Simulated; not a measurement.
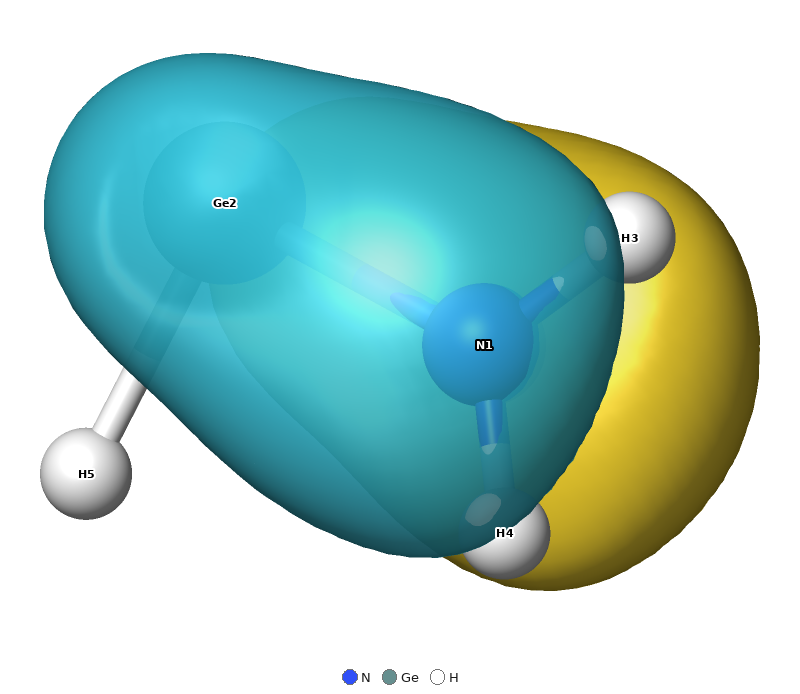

Figure. GeH3N. The HOMO−1 at ±0.1 Å⁻³ᐟ² (yellow and cyan are the two phases), seen at a tilt.

The calculation used an electronic-structure code, RKS PBE0/def2-SVP.

| atom | x (Å) | y (Å) | z (Å) |
| --- | --- | --- | --- |
| N | -0.0839 | -0.5988 | 0.0966 |
| Ge | 0.9891 | 0.8548 | 0.2608 |
| H | 0.1843 | -1.5040 | 0.4690 |
| H | -0.9918 | -0.6261 | -0.3554 |
| H | -0.0476 | 1.8003 | -0.5123 |

> Where does this orbital lie, and at what energy?

It lies mainly on N1 (about 70 %) and Ge2 (about 20 %); it changes sign across the molecular plane (π type). Its energy is −7.98 eV.

Timing: the PBE0/def2-SVP relaxation behind this (5 atoms in its input) took 14 s of wall time on one thread of Arm Neoverse V2. The host was shared with other jobs. The program was a development build.
